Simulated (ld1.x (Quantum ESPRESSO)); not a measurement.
**Pseudopotential generation for lutetium: PAW, PBE**

Task: generate the file, and judge it by its errors in other configurations, its logarithmic derivatives, its ghosts and its cutoff.

The numbers are computed with ld1.x (Quantum ESPRESSO) 7.5 (PBE, scalar-relativistic, spin-unpolarised reference atom).

### Step 1. The atom and the settings

The settings as typed:

| Property | Result |
| --- | --- |
| element | lutetium (Lu, Z = 71) |
| type | PAW |
| frozen core | [Kr] 4d10 |
| valence charge | 25 |
| reference configuration | 4f13 5s2 5p6 5d2 6s2 6p0 |
| partial waves | 5s (bound): rcut 1.50, rcutus 1.65 bohr; 6s (bound): rcut 1.50, rcutus 1.65 bohr; 5p (bound): rcut 1.80, rcutus 2.00 bohr; 6p (bound, empty): rcut 1.80, rcutus 2.00 bohr; 5d (bound): rcut 2.15, rcutus 2.75 bohr; 5d channel at 2.6 Ry: rcut 2.15, rcutus 2.75 bohr; 4f (bound): rcut 0.85, rcutus 1.20 bohr; 4f channel at -0.15 Ry: rcut 0.85, rcutus 1.20 bohr |
| local potential | all-electron potential smoothed inside 1.15 bohr (lloc = -2) |
| core correction | not asked for |
| augmentation charge | PSQ, inside the norm-conserving radii |

An earlier all-electron run gives the scale for the radii.

All-electron outer shells of the reference configuration (PBE, scalar-relativistic, ld1.x):

| shell | level (eV) | outermost node (bohr) | outermost maximum (bohr) |
| --- | --- | --- | --- |
| 4p | -366.57 | 0.25 | 0.47 |
| 4d | -200.03 | 0.23 | 0.48 |
| 5s | -65.17 | 0.56 | 1.04 |
| 5p | -34.86 | 0.61 | 1.18 |
| 4f | -16.78 | – | 0.47 |
| 6s | -5.01 | 1.39 | 2.93 |
| 5d | -2.80 | 0.68 | 1.71 |
| 6p | -1.39 | 1.68 | 4.11 |

### Step 2. Generation

The input, Lu.in:

```
 &input
   title='Lu', zed=71., rel=1, dft='PBE', iswitch=3,
   config='[Xe] 4f13 5d2 6s2 6p0',
   nld=4, rlderiv=3.00, eminld=-7.0, emaxld=5.0, deld=0.02
 /
 &inputp
   pseudotype=3, lpaw=.true., tm=.true., lloc=-2, rcloc=1.15,
   nlcc=.false.,
   which_augfun='PSQ', rmatch_augfun_nc=.true.,
   file_pseudopw='Lu.UPF', file_wfcaegen='ae.wfc', file_wfcncgen='nc.wfc', file_beta='beta', file_chi='chi', file_wfcusgen='us.wfc'
 /
8
5S  1  0   2.00   0.00  1.50  1.65  0.0
6S  2  0   2.00   0.00  1.50  1.65  0.0
5P  2  1   6.00   0.00  1.80  2.00  0.0
6P  3  1   0.00   0.00  1.80  2.00  0.0
5D  3  2   2.00   0.00  2.15  2.75  0.0
5D  3  2   0.00   2.60  2.15  2.75  0.0
4F  4  3  13.00   0.00  0.85  1.20  0.0
4F  4  3   0.00  -0.15  0.85  1.20  0.0
 &test
   configts(1)='4f13 5s2 5p6 5d2 6s2 6p0'
 /
```

On the command line:

```
$ ld1.x < Lu.in > Lu.out
```

Output in Lu.out (without the banner and most projector matrices):

```text
     Program LD1 v.7.5
     --------------------------- All-electron run ----------------------------

     Lu
     scalar relativistic calculation

     atomic number is 71.00
     dft =PBE   lsd =0 sic =0 latt =0  beta=0.20 tr2=1.0E-14
     Exchange-correlation= PBE
                           (   1   4   3   4   0   0   0)
     mesh =1271 r(mesh) = 100.71756 a.u. xmin = -7.00 dx = 0.01250
     1 Ry =  13.60569312 eV, c = 137.03599908

     n l     nl                  e(Ry)          e(Ha)          e(eV)
     1 0     1S 1( 2.00)     -4649.0888     -2324.5444    -63254.0758
     2 0     2S 1( 2.00)      -791.8798      -395.9399    -10774.0732
     2 1     2P 1( 6.00)      -696.6439      -348.3219     -9478.3231
     3 0     3S 1( 2.00)      -179.9870       -89.9935     -2448.8476
     3 1     3P 1( 6.00)      -151.4138       -75.7069     -2060.0900
     4 0     4S 1( 2.00)       -36.3299       -18.1649      -494.2932
     4 1     4P 1( 6.00)       -26.9427       -13.4714      -366.5747
     3 2     3D 1(10.00)      -117.1312       -58.5656     -1593.6518
     5 0     5S 1( 2.00)        -4.7902        -2.3951       -65.1735
     5 1     5P 1( 6.00)        -2.5625        -1.2812       -34.8641
     4 2     4D 1(10.00)       -14.7023        -7.3511      -200.0347
     4 3     4F 1(13.00)        -1.2334        -0.6167       -16.7817
     5 2     5D 1( 2.00)        -0.2059        -0.1030        -2.8021
     6 0     6S 1( 2.00)        -0.3681        -0.1841        -5.0085
     6 1     6P 1( 0.00)        -0.1022        -0.0511        -1.3903

     final scf error:  6.9E-15 reached in  33 iterations

     Etot =  -29125.894740 Ry,  -14562.947370 Ha, -396277.985769 eV

     Ekin =   31830.601446 Ry,   15915.300723 Ha,  433077.395191 eV
     Encl =  -71742.597422 Ry,  -35871.298711 Ha, -976107.764369 eV
     Eh   =   11385.474753 Ry,    5692.737376 Ha,  154907.275547 eV
     Exc  =    -599.373517 Ry,    -299.686759 Ha,   -8154.892138 eV

     normalization and overlap integrals

     s(1S/1S) =  1.000000  <r> =   0.0193  <r2> =    0.0005  r(max) =   0.0121
     s(2S/2S) =  1.000000  <r> =   0.0818  <r2> =    0.0079  r(max) =   0.0689
     s(2P/2P) =  1.000000  <r> =   0.0729  <r2> =    0.0065  r(max) =   0.0564
     s(3S/3S) =  1.000000  <r> =   0.2126  <r2> =    0.0517  r(max) =   0.1969
     s(3P/3P) =  1.000000  <r> =   0.2123  <r2> =    0.0523  r(max) =   0.1920
     s(4S/4S) =  1.000000  <r> =   0.4774  <r2> =    0.2573  r(max) =   0.4437
     s(4P/4P) =  1.000000  <r> =   0.5070  <r2> =    0.2924  r(max) =   0.4664
     s(3D/3D) =  1.000000  <r> =   0.1925  <r2> =    0.0434  r(max) =   0.1572
     s(5S/5S) =  1.000000  <r> =   1.1544  <r2> =    1.4997  r(max) =   1.0380
     s(5P/5P) =  1.000000  <r> =   1.3620  <r2> =    2.1106  r(max) =   1.1762
     s(4D/4D) =  1.000000  <r> =   0.5455  <r2> =    0.3453  r(max) =   0.4782
     s(4F/4F) =  1.000000  <r> =   0.6911  <r2> =    0.6185  r(max) =   0.4664
     s(5D/5D) =  1.000000  <r> =   2.5102  <r2> =    7.8961  r(max) =   1.7114
     s(6S/6S) =  1.000000  <r> =   3.4952  <r2> =   13.9407  r(max) =   2.9295
     s(6P/6P) =  1.000000  <r> =   5.1638  <r2> =   31.1181  r(max) =   4.1055

     ------------------------ End of All-electron run ------------------------

     --------------------- Generating PAW atomic setup --------------------

      Generating local potential from pseudized AE potential:
      Matching radius rcloc =   1.1500
      Enforcing V''(0)=0 (lloc=-2)

      Local pseudo, rcloc= 1.147 Estimated cut-off energy=    23.91 Ry

      Computing core charge for PAW:

       r > 0.58 : true rho core
       r < 0.58 : rho core = a sin(br)/r    a=  98.01  b=   4.26

      Integrated core pseudo-charge :  20.12
      Wfc-us  5S rcutus= 1.669  Estimated cut-off energy=    19.24 Ry
      Wfc-us  6S rcutus= 1.669  Estimated cut-off energy=    37.29 Ry
      Wfc-us  5P rcutus= 1.988  Estimated cut-off energy=    21.29 Ry
      Wfc-us  6P rcutus= 1.988  Estimated cut-off energy=    38.17 Ry
      Wfc-us  5D rcutus= 2.752  Estimated cut-off energy=    15.17 Ry
      Wfc-us  5D rcutus= 2.752  Estimated cut-off energy=    14.06 Ry
      Wfc-us  4F rcutus= 1.206  Estimated cut-off energy=   110.22 Ry
      Wfc-us  4F rcutus= 1.206  Estimated cut-off energy=   144.87 Ry

     Required augmentation: PSQ   radius:    2.750000

     Q pseudized with Bessel functions
     Expected ecutrho=     756.5265 due to l1=  3   l2=  3

     Estimated PAW energy =-1078.417979 Ryd

     The PAW screened D coefficients
    14.79546     5.00715     0.00000     0.00000     0.00000     0.00000
     0.00000     0.00000
     5.00715     1.69929     0.00000     0.00000     0.00000     0.00000
     0.00000     0.00000
     0.00000     0.00000     2.31161     1.10229     0.00000     0.00000
     0.00000     0.00000
     0.00000     0.00000     1.10229     0.37806     0.00000     0.00000
     0.00000     0.00000
     0.00000     0.00000     0.00000     0.00000     0.01162     0.08807
     0.00000     0.00000
     0.00000     0.00000     0.00000     0.00000     0.08807     0.42603
     0.00000     0.00000
     0.00000     0.00000     0.00000     0.00000     0.00000     0.00000
    -3.94490    -2.04078
     0.00000     0.00000     0.00000     0.00000     0.00000     0.00000
    -2.04078    -1.09227

     The PAW descreened D coefficients (US)
     1.08724    -0.06965     0.00000     0.00000     0.00000     0.00000
     0.00000     0.00000
    -0.06965    -0.00859     0.00000     0.00000     0.00000     0.00000
     0.00000     0.00000
     0.00000     0.00000     2.14230     0.61568     0.00000     0.00000
     0.00000     0.00000
     0.00000     0.00000     0.61568    -0.48151     0.00000     0.00000
     0.00000     0.00000
     0.00000     0.00000     0.00000     0.00000     0.56816     1.59580
     0.00000     0.00000
     0.00000     0.00000     0.00000     0.00000     1.59580     3.01524
     0.00000     0.00000
     0.00000     0.00000     0.00000     0.00000     0.00000     0.00000
     9.75523     5.62979
     0.00000     0.00000     0.00000     0.00000     0.00000     0.00000
     5.62979     3.22559

     ------------------- End of pseudopotential generation -------------------

     [... the all-electron block is printed once more ...]


     Computing logarithmic derivative in   2.98497
     Computing logarithmic derivative in   2.98497
     Computing the partial wave expansion
     R is outside the sphere for l=    0 j= 0.00
     R is outside the sphere for l=    0 j= 0.00
     R is outside the sphere for l=    1 j= 0.00
     R is outside the sphere for l=    1 j= 0.00
     R is outside the sphere for l=    2 j= 0.00
     R is outside the sphere for l=    2 j= 0.00
     R is outside the sphere for l=    3 j= 0.00
     R is outside the sphere for l=    3 j= 0.00

     ---------------------- Testing the pseudopotential ----------------------

     Lu
     scalar relativistic calculation

     atomic number is 71.00   valence charge is 25.00
     dft = SLA  PW   PBX  PBC   lsd =0 sic =0 latt =0  beta=0.20 tr2=1.0E-14
     mesh =1271 r(mesh) = 100.71756 xmin = -7.00 dx = 0.01250

     n l     nl             e AE (Ry)        e PS (Ry)    De AE-PS (Ry)
     4 3     4F   1(13.00)       -1.23343       -1.23337       -0.00006
     1 0     5S   1( 2.00)       -4.79016       -4.79013       -0.00004
     2 1     5P   1( 6.00)       -2.56246       -2.56243       -0.00003
     3 2     5D   1( 2.00)       -0.20595       -0.20594       -0.00001
     2 0     6S   1( 2.00)       -0.36812       -0.36811       -0.00001
     3 1     6P   1( 0.00)       -0.10219       -0.10219       -0.00000

     eps = 8.2E-15  iter =  8

     Etot =  -29125.894740 Ry,  -14562.947370 Ha, -396277.985769 eV
     Etotps = -1078.418013 Ry,    -539.209006 Ha,  -14672.624541 eV

     Ekin =     976.499941 Ry,     488.249971 Ha,   13285.958535 eV
     Encl =   -1974.363543 Ry,    -987.181772 Ha,  -26862.584485 eV
     Ehrt =     518.819176 Ry,     259.409588 Ha,    7058.894494 eV
     Ecxc =    -599.373587 Ry,    -299.686793 Ha,   -8154.893085 eV

     ---------------------- End of pseudopotential test ----------------------
```

It took 3.4 s on 1 thread of Neoverse-V1, shared host. (Generation and the later configuration tests together.)

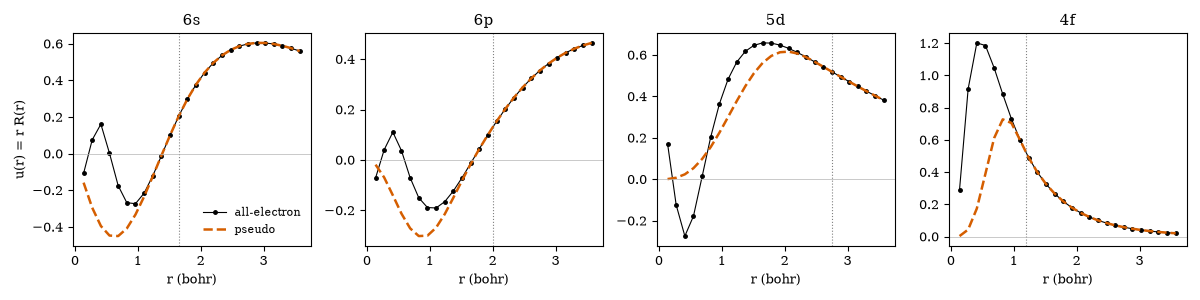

All-electron and pseudo partial waves (6s, 6p, 5d, 4f), with the matching radii dotted. The curves join 26 sampled radii, too few to resolve the innermost nodes.

(Part 1 of 2 ends here.)
